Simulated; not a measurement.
# Y (model cell, started as body-centred cubic): a soft mode frozen in, part 3 of 3

Wanted: the energy along a soft mode of Y (model cell, started as body-centred cubic) and the structure at the end.

DFT PBE, scalar-relativistic, plane waves, PAW; PAW set soft_1.

So far. Step 5 (Energy along the mode, all amplitudes (two of the runs …): The lowest of the steps tried is at 0.22 Å, 9.73 meV/atom below the parent; the bottom of the well need not coincide with a step. Step 7 (The new phase in its own primitive cell): The largest force component left is 0.50 meV/Å and the pressure is -0.001 GPa, within the tolerances set. The cell now holds 32.61 Å³/atom. The relaxed cell has a, b, c = 3.553, 13.211, 5.558 Å (conventional setting).

This is not the structure that Y takes at ambient pressure and room temperature (hexagonal, No. 194); it is a model or a phase of other conditions.

### Step 8. Modes of the new phase, k-mesh 12×12×8

A relaxed structure may still be a saddle point, so its zone-centre modes are computed. No field response is asked, since the mesh shows no gap.

Contents of input.yaml:

```yaml
crystal:
  lattice:
    - [1.7765399398, -6.6056652104, 0.0]
    - [1.7765399398, 6.6056652104, 0.0]
    - [0.0, 0.0, 5.5583022069]
  atoms:
    - { symbol: "Y", position: [0.564652197, 0.435347803, 0.75] }
    - { symbol: "Y", position: [0.435347803, 0.564652197, 0.25] }
    - { symbol: "Y", position: [0.8260357928, 0.1739642072, 0.75] }
    - { symbol: "Y", position: [0.1739642072, 0.8260357928, 0.25] }
kpoints:
  mp_grid: { grid: [12, 12, 8] }
hamiltonian:
  xc: pbe
  pseudopotentials: { kind: paw, paw: { folder: soft_1 } }
scf:
  occupations: { method: methfessel_paxton, width: 0.2 }
output:
  eigenvalues: true
phonons:
  method: dfpt
```

Command:

```console
$ dft run input.yaml --threads 8 --pin off --max-ram 16384MiB --backend cpu --events-out ev --progress --plain --runs-dir out
```

Numbers of over 12 decimals in the logs are rounded to 6 here.

What it wrote:

```text
zone centre: on kpoints.mp_grid the ground state, and the responses unless they are solved on pairs of k-points, stand on 215 of the mesh's 1152 k-points, reduced under 4 symmetry operations, with k and −k counted as one. Each operation leaves every solved displacement unchanged or reverses it
[...]
Crystal: 4 atoms, lattice volume = 130.456 Å³
Basis set: ecut = 420 eV, 2529 PW (Γ), exchange–correlation on 96×96×80 points (8 copies of the dense FFT grid, shifted against one another)
Bands: 27, of which v1, the nominal top of the filled ones, is band 22 counted from 1 (21 counted from 0)
Symmetry: 8 space group operations
k-points: 215 of 1152 (irreducible under 4 space group operations, time reversal used)
[...]
SCF iter   1: F=—  HF=-15394.815502 eV  |F-HF|=—  |Δ(HF+E_count)|=         —  Δρ=1.70e-2  dr2=1.20e0  ethr=3.10e-3  ⟨swp⟩=4.3  Hψ=48232  notcnv=0
[...]
SCF iter  10: F=-15394.595601 eV  HF=-15394.595601 eV  |F-HF|=7.28e-12  |Δ(HF+E_count)|=  3.64e-12  S|Δr|=    0.00e0  Δρ=2.74e-8  dr2=1.05e-12  ethr=1.00e-12  ⟨swp⟩=10.7  Hψ=28689  notcnv=0
SCF 1 converged in 10 iterations: F = -15394.595601 eV  dr2 = 1.05e-12
[...]
DFPT response loops at Γ: preconditioner auto → Kerker (q_TF=auto, 2.276 Å⁻¹) (partly filled bands, converged f_vac=0.000); β = 1.00, the filter's whole step (`scf.mixing.beta` (0.50) is not read by the response loops under this deck's `scf.mixing.preconditioner`; to damp them name `kerker` or `kerker_dos`, under which they read `scf.mixing.beta`, and type it under 1.00, their step now; both keys bind the ground state too); Broyden in place of MSR1
SCF converged after 10 iterations
[...]
Free energy (F): -15394.595601 eV
[...]
Internal energy: -15394.586678 eV  (E = F + TS)
E sigma→0 (E₀):  -15394.593370 eV
Entropy (-TS):   -0.008923 eV (-2.231 meV/atom)
Fermi energy:    9.405679 eV
[...]
--- Band table (eV; the first three rows and the last of 215) ---
  k-point 0: bands = [... 18 lower, 8.0430, 8.3087, 9.1402, 9.4142, 9.7559, 9.9465, 10.5902, 11.0204, ... 6 higher]
  k-point 1: bands = [... 18 lower, 7.9421, 8.2151, 9.3197, 9.4326, 9.8013, 10.0491, 10.4527, 10.9485, ... 6 higher]
  k-point 2: bands = [... 18 lower, 7.7638, 7.9977, 9.5530, 9.6619, 9.9467, 10.2171, 10.2822, 10.7484, ... 6 higher]
  k-point 214: bands = [... 18 lower, 7.1778, 7.1778, 9.4523, 9.4523, 9.9187, 9.9187, 10.3315, 10.3315, ... 6 higher]
--- Phonons (Γ-DFPT): 6 representative perturbations + reference, on 215 of 1152 k-points (Σ response iterations 18) ---
  k mesh reduced under 4 symmetry operations, with k and −k counted as one. Each operation leaves every solved displacement unchanged or reverses it
  ASR residual: 2.786e-5 → 0.000e0 eV/Å²; symmetrization residual: 1.676e-6 eV/Å²
  ASR residual per site (eV/Å²): 2.79e-5 2.79e-5 1.95e-5 1.95e-5
  Γ frequencies (cm⁻¹): 0.00 0.00 0.00 68.36 81.81 84.09 99.08 109.89 122.77 135.00 141.56 157.41
  non-analytic LO–TO correction: not included (Born effective charges unavailable; polar crystals: no LO–TO splitting at Γ)
```

Wall time 1.7 min (8 threads of Arm Neoverse V1, shared host); peak memory 2.7 GiB; 12 min of CPU time.

This step gave:

```
sum-rule residual before enforcement                    : 2.79e-5 eV/Å²
point group                                             : mmm
highest optical mode at the zone centre (no LO-TO term) : 157.4 cm⁻¹
lowest optical zone-centre mode                         : 68.36 cm⁻¹
```

Patterns of degenerate modes are one choice out of their space. Modes at Γ:

```csv
mode,frequency (cm⁻¹),symmetry
1,0.0,acoustic
2,0.0,acoustic
3,0.0,acoustic
4,68.4,B1g
5,81.8,Ag
6,84.1,B3g
7,99.1,B1g
8,109.9,B3u
9,122.8,B1u
10,135.0,Ag
11,141.6,B2u
12,157.4,B3g
```

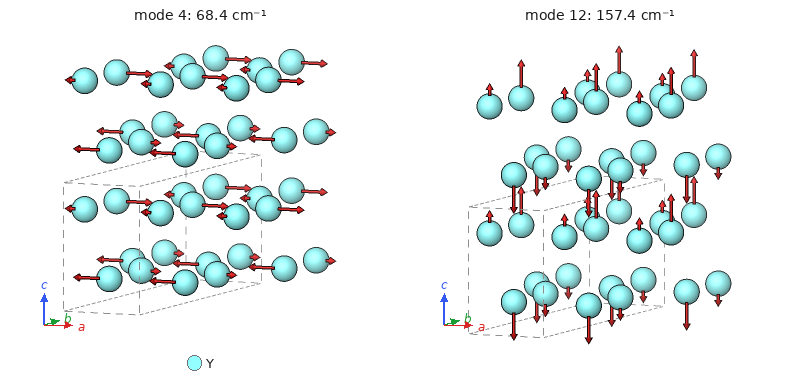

Displacement patterns of modes 4 and 12 at Γ; arrows are exaggerated. 2×1×2 conventional cells are drawn. Some periodic images of atoms are drawn too.

Before it was imposed, the acoustic sum rule was missed by 2.8e-5 eV/Å². Small misses are needed for a sound result but don't prove that mesh and cutoff are converged. The lowest optical mode is real, 68.4 cm⁻¹.

### Step 9. The phases reached

The phases reached along the modes that were followed are set side by side.

Energies are those of the first relaxation, on the mesh of the frozen mode; space group, volume and gap are those of the last relaxation. Phases, by row:

```csv
mode frozen in,space group,energy from parent (meV/atom),volume (Å³/atom),gap on mesh (eV),lowest zone-centre optical mode (cm⁻¹),largest shift (Å)
parent,Im-3m,0,32.97,0,–,–
"q = (0, 0, -0.5), 68i cm⁻¹",P6_3/mmc,-123.9,32.85,0,88.3,0.528
"q = (0, 0.25, 0.25), 57i cm⁻¹",Cmcm,-81.42,32.61,0,68.4,0.666
```

### Step 10. Summary of results

- unstable mode of the parent: q = (0, 0.25, 0.25), 57i cm⁻¹
- depth at the lowest point sampled: 9.73 meV/atom
- largest atomic shift at that point: 0.22 Å
- space group reached (within 0.01 Å): Cmcm
- energy gained over the parent (first relaxation, on the mesh of the frozen mode): 81.4 meV/atom
- volume per atom, phase reached: 32.6 Å³
- lowest optical zone-centre mode, phase reached: 68.4 cm⁻¹
- highest optical mode at the zone centre (no LO-TO term), phase reached: 157 cm⁻¹

What this shows: Along this mode the structure falls into Cmcm, 81.4 meV/atom below the parent. At the parent's cell the well is 9.729 meV/atom deep on the steps tried, with its lowest point at a shift of 0.22 Å. Relaxing atoms and cell changes the gain by +71.69 meV/atom against the lowest step (energies at zero smearing). Most of the total comes from this relaxation. The new phase has no imaginary mode at the zone centre of its cell; other wavevectors were not checked. Of the 2 patterns followed to their end from this parent, this one ends 42.4 meV/atom above the lowest, P6_3/mmc. Each path keeps the symmetry of its pattern, so a lower phase may lie along a pattern not tried. With no gap, or one that is small against the smearing, the frequencies hang on the k mesh and the smearing, most of all near Kohn anomalies. The starting cell was built on a prototype and not taken from a measurement, so the phase need not exist.

[Logs are printed without paths, hosts, clocks, repeated set-up lines and the standing remarks that a program may print on its own settings, such as how far it seeks lower states.]

[Hosts, paths, dates, database ids (printed as entryN), source tags and the programs' standing remarks are cut or masked in the printed files.]
